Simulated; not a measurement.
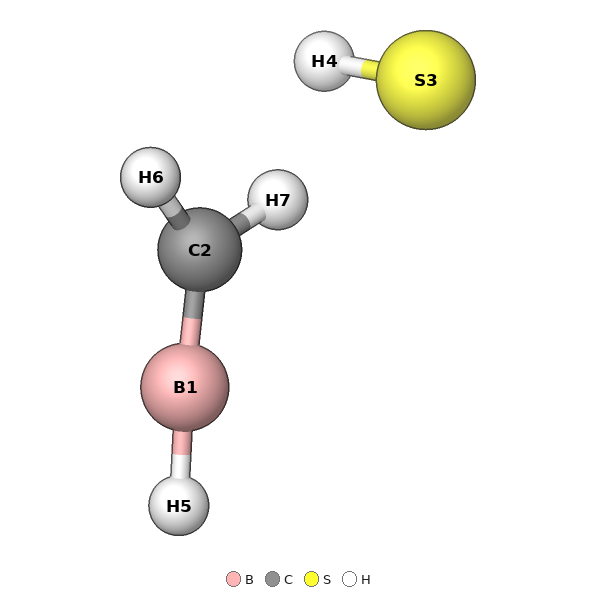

Atoms carry their numbers in the input. Charge −1, singlet. The computed structure is the end point of a PBE0-D4/def2-TZVPD optimisation. No frequency run is at hand to confirm it as a minimum.

What are the angles C2–B1–H5, B1–C2–H6, B1–C2–H7, H6–C2–H7?

```csv
angle,degrees
C2–B1–H5,175.2
B1–C2–H6,131.7
B1–C2–H7,115.8
H6–C2–H7,112.5
```

Time and hardware: the PBE0-D4/def2-TZVPD run behind this (7 atoms in its input) took 20 s of wall time on 2 threads of Arm Neoverse V2. The host was shared, and the program was a development build.
